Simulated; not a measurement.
A series of calculations on CH6AlBSe

### Relaxation

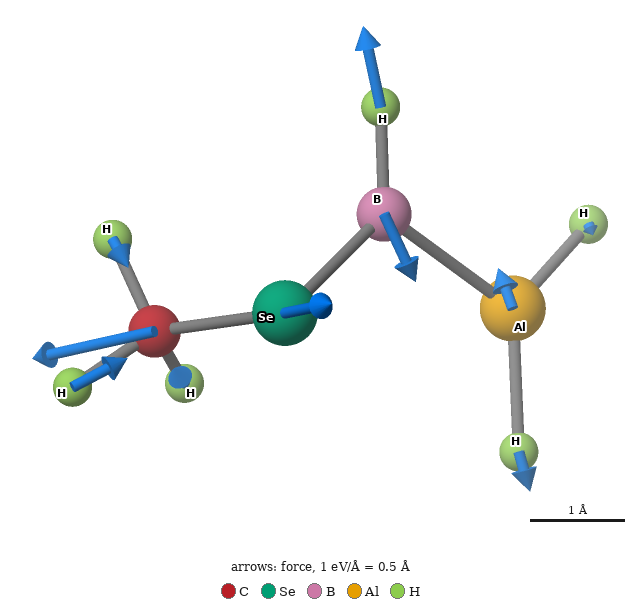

Starting geometry of CH6AlBSe with the computed forces as blue arrows. The picture is a ball-and-stick view, seen at a tilt.

The run was meant to prepare an end point of a later path (torsion) calculation, from a guessed geometry; whether the relaxed structure still is that end point isn't judged here.

The calculation used RKS BLYP-D4/def2-SVP. Set-up: no spin polarisation; force threshold 0.015 eV/Å; at most 40 steps.

What follows when this structure is relaxed?

Answer. It isn't relaxed: the largest force vector, on the C atom, is 3.38 eV/Å. The final displacements have little in common with the starting forces (cosine between the two patterns −0.02). An H atom moves most after the best rigid fit: 1.57 Å. Largest moves by element: H 1.57 Å, Se 1.06 Å, B 0.49 Å, Al 0.41 Å, C 0.28 Å. Some distances before and after: C–Se 1.881 → 2.002 Å, B–Se 1.994 → 1.914 Å, B–H 1.151 → 1.217 Å, Al–H 1.539 → 1.604 Å. Bond angles that change, for instance: Se–B–H 123.3° → 109.9°, C–Se–B 90.9° → 103.4°, Al–B–H 117.0° → 124.8°. Among other motions, groups turn about B–Se by about 90°, Al–B by about 90°. Over 29 accepted moves (31 points after the start) the energy falls by 1.578 eV. Largest force component: 2.7 eV/Å at the start, 0.0064 eV/Å at the end. The line search rejected the trial steps at points 19, 25 of the run, counted from 0.

### Relaxation

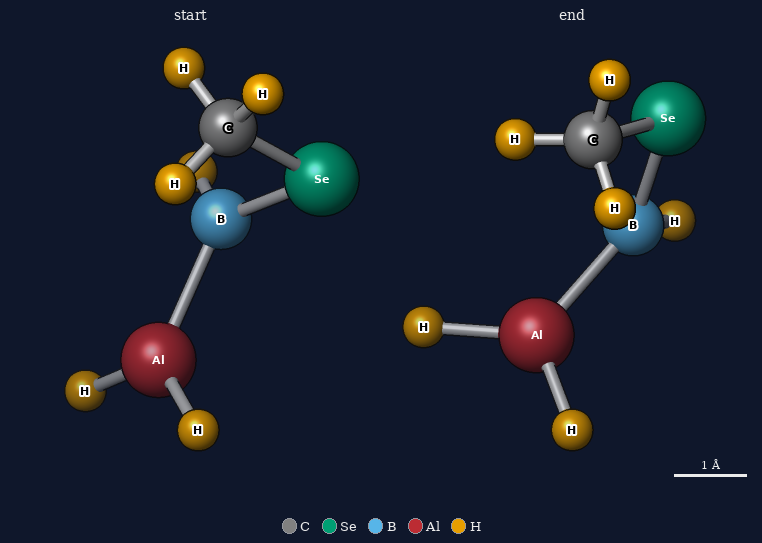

The structure of CH6AlBSe before (left) and after (right) a relaxation, at one scale.

A ball-and-stick model, seen from a free direction.

The run was meant to prepare an end point of a later path (torsion) calculation, from a guessed geometry; whether the relaxed structure still is that end point isn't judged here.

The calculation used RKS BLYP-D4/def2-SVP. Settings: no spin polarisation; force threshold 0.015 eV/Å; at most 40 steps.

Summarise the run.

Answer. An H atom moves most after the best rigid fit: 1.58 Å. By element the largest moves are H 1.58 Å, Se 1.08 Å, B 0.51 Å, Al 0.38 Å, C 0.29 Å. Some distances before and after: C–Se 1.881 → 2.002 Å, B–Se 1.994 → 1.914 Å, B–H 1.151 → 1.217 Å, Al–H 1.539 → 1.605 Å. Among the angles between lasting bonds that change: Se–B–H 123.3° → 109.9°, C–Se–B 90.9° → 103.4°, Al–B–H 117.0° → 124.9°. Among other motions, groups turn about B–Se by about 90°, Al–B by about 90°. The energy falls by 36.2 kcal/mol in 30 geometry steps. The largest force component goes from 2.7 to 0.014 eV/Å. The run took 70 s on 2 threads of Intel(R) Xeon(R) Platinum 8259CL CPU @ 2.50GHz (Skylake/Cascade Lake) (shared host), peak memory 0.18 GiB.

### Path

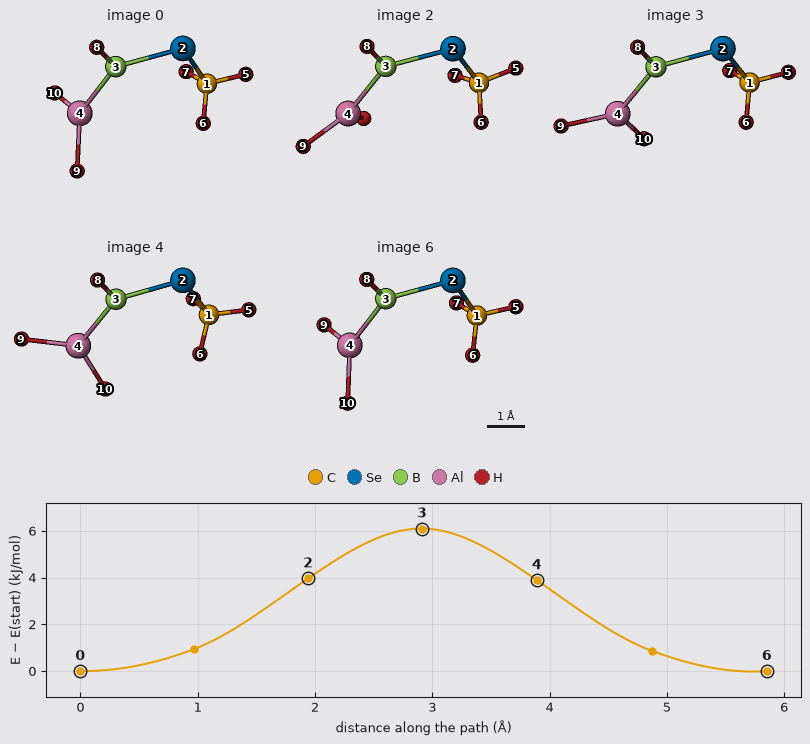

A search for the minimum-energy path of CH6AlBSe by the nudged elastic band. Images are numbered from 0 (start) to 6 (end). Style: ball-and-stick. Shown from a free direction.

Method: RKS BLYP-D4/def2-SVP.

Input
```yaml
crystal:
  periodic: [false, false, false]
  atoms:
    - { symbol: C, position_ang: [-1.370915, 0.300862, -1.09338] }
    - { symbol: Se, position_ang: [-1.167493, -1.474553, -0.190706] }
    - { symbol: B, position_ang: [0.432427, -1.26942, 0.839471] }
    - { symbol: Al, position_ang: [1.618085, 0.478212, 0.916891] }
    - { symbol: H, position_ang: [-2.274585, 0.255088, -1.728027] }
    - { symbol: H, position_ang: [-1.496153, 1.092041, -0.331403] }
    - { symbol: H, position_ang: [-0.486337, 0.498649, -1.726444] }
    - { symbol: H, position_ang: [0.669564, -2.297684, 1.445959] }
    - { symbol: H, position_ang: [1.360191, 1.624796, 2.008535] }
    - { symbol: H, position_ang: [2.798318, 0.74091, -0.137796] }
basis:
  gaussian: { orbitals: def2-SVP }
hamiltonian:
  xc: blyp
  dispersion: d4
neb:
  order_check: false
  images: 5
  f_tol: 0.05
  max_iterations: 60
  initial_path: idpp
  final_atoms:
    - { symbol: C, position_ang: [-1.36810985, 0.29882603, -1.09813864] }
    - { symbol: Se, position_ang: [-1.16589275, -1.47536431, -0.1925459] }
    - { symbol: B, position_ang: [0.43186238, -1.2681045, 0.84111819] }
    - { symbol: Al, position_ang: [1.61439085, 0.481335, 0.92078048] }
    - { symbol: H, position_ang: [-2.28087452, 0.25763792, -1.72050306] }
    - { symbol: H, position_ang: [-1.47744479, 1.09360391, -0.33721419] }
    - { symbol: H, position_ang: [-0.49059901, 0.48792758, -1.74393191] }
    - { symbol: H, position_ang: [0.6672934, -2.29606772, 1.44885023] }
    - { symbol: H, position_ang: [2.81064104, 0.73483357, -0.11837273] }
    - { symbol: H, position_ang: [1.34183523, 1.63427351, 2.00305752] }
```

Launched with:
```bash
dft run input.yaml --threads 2 --pin off --max-ram 3072MiB --backend cpu --events-out ev --progress --plain --runs-dir out
```

Describe the mechanism and the energy profile.

The two ends have the same energy, and the highest point, image 3, lies 6.1 kJ/mol above the start. The motion is a rotation about the B3–Al4 bond by about 180°. No bond forms or breaks between the ends. Bond angles that change up to the highest image, for instance: C1–Se2–B3 103.4° → 105.6°. The band converged in 7 iterations. The largest component of the band force went from 1 to 0.032 eV/Å. The climbing image converged on the top of the path. Its vibrational analysis gives one imaginary mode (123i cm⁻¹), as a transition state must have.
